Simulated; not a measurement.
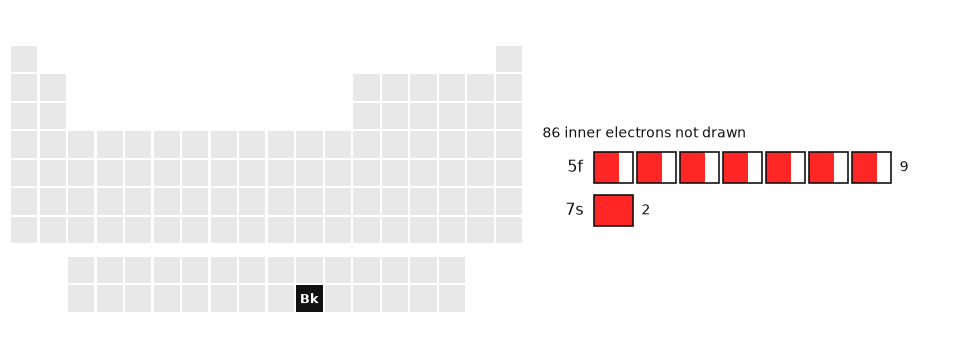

*Left, the place of berkelium in the periodic table; right, the outer shells as the input fills them: a box for each of the 2l + 1 orbitals, shaded by the share of the shell that is filled, with the electron count at the right.*

Run report: Bk, atomic calculation

- system: the neutral berkelium atom in the configuration [Rn] 5f9 7s2 (5f5/2: 6, 5f7/2: 3).
- method: Dirac Kohn-Sham, PBEsol, spin-unpolarised, spherical densities, point nucleus (the in-house radial solver)

## Key numbers

```
                       quantity                                                                 value
                        outcome                                                             converged
                   total energy                                                   −32221.5596 hartree
                 kinetic energy                                                    40860.1260 hartree
        electron–nucleus energy                                                   −84486.8390 hartree
                 Hartree energy                                                    11926.6726 hartree
    exchange–correlation energy                                                   −521.519185 hartree
radius at density 0.001 e/bohr³                                                             5.11 bohr
                 SCF iterations                                                                    16
                       hardware  1 thread of Arm Neoverse V2, 23 GiB of memory available, shared host
```

## The input
```
Z 97
configuration [Rn] 5f9 7s2
relativity Dirac
functional pbe_sol,pbe_sol
spin unpolarised
j_filling energy
nucleus point
c 137.035999084
max_iterations 96
```

Energies in input and log are in hartree, lengths in bohr.

The run was one of a batch that the task file lists, launched with:
```bash
python <driver script> task.json out
```

## Output
```
1s1/2   1   2.0000       -4849.73042691
2s1/2   1   2.0000        -924.30814974
2p1/2   1   2.0000        -892.40684218
2p3/2   1   4.0000        -708.66033005
3s1/2   1   2.0000        -237.15845597
3p1/2   1   2.0000        -222.72741109
3p3/2   1   4.0000        -179.79709317
3d3/2   1   4.0000        -157.57075328
3d5/2   1   6.0000        -149.14575479
4s1/2   1   2.0000         -62.20266446
4p1/2   1   2.0000         -55.61643565
4p3/2   1   4.0000         -44.12294314
4d3/2   1   4.0000         -33.83530283
4d5/2   1   6.0000         -31.76545248
4f5/2   1   6.0000         -18.21022437
4f7/2   1   8.0000         -17.64705745
5s1/2   1   2.0000         -14.08392113
5p1/2   1   2.0000         -11.42866507
5p3/2   1   4.0000          -8.53266935
5d3/2   1   4.0000          -4.68067950
5d5/2   1   6.0000          -4.25078681
5f5/2   1   6.0000          -0.14960412
5f7/2   1   3.0000          -0.09665899
6s1/2   1   2.0000          -1.98656543
6p1/2   1   2.0000          -1.21326598
6p3/2   1   4.0000          -0.76868899
7s1/2   1   2.0000          -0.14611548
Etot -32221.559554796426
Ekin 40860.12604883229
Encl -84486.83901611652
Eh 11926.67259698856
Exc -521.5191845007569
err 2.2387366438493065e-09
it 16
```

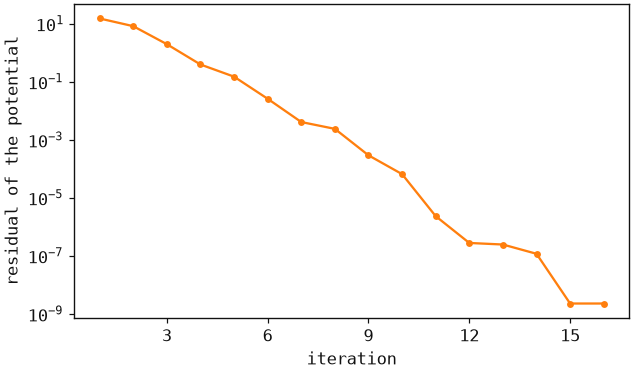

*Convergence: residual of the potential against the iteration.*

The residual falls almost steadily, with no more than small rises or pauses. It goes from 15 to 2.2×10⁻⁹ in 16 steps.

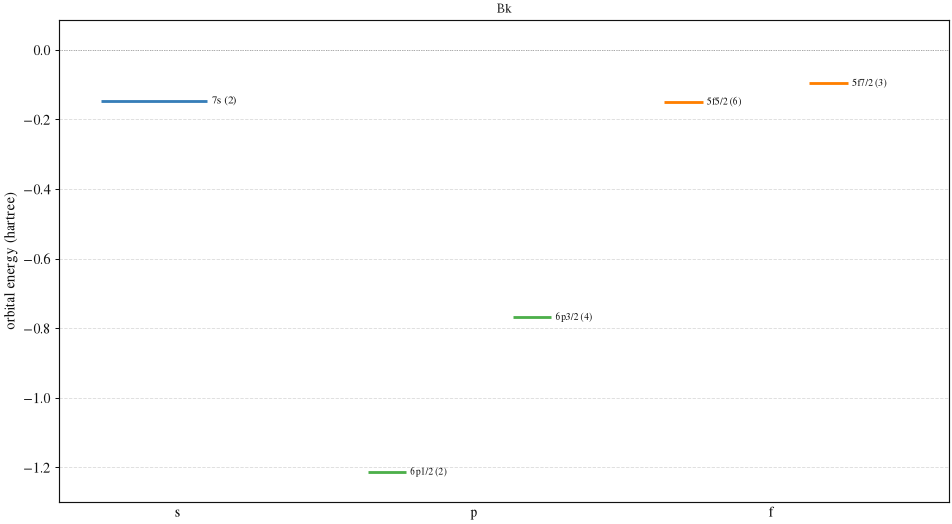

*The outer levels are drawn by angular momentum (occupations in brackets, the lower j at the left of each column).*

The highest occupied level is 5f7/2 at −0.0967 hartree. From the top down the occupied levels run 5f7/2 (−0.0967 hartree), 7s (−0.146 hartree), 5f5/2 (−0.150 hartree), 6p3/2 (−0.769 hartree), 6p1/2 (−1.21 hartree). Spin-orbit splittings: 5f 0.0529 hartree, 6p 0.445 hartree.

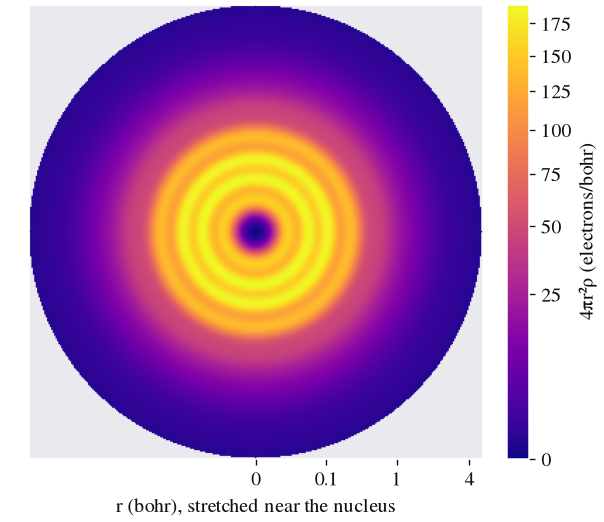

*The radial density 4πr²ρ as a disc about the nucleus, with the radius drawn as r to the power 0.3.*

There are 4 maxima, at r = 0.00791, 0.0388, 0.109 and 0.267 bohr, parted by minima at 0.0168, 0.0685 and 0.192 bohr, inside which lie 2.1, 10.8 and 30.2 electrons. The configuration has 7 principal shells, so not every shell has a maximum of its own.

Cost: the run behind this needed 0.22 s on one thread of Arm Neoverse V2. The machine was shared with other jobs.
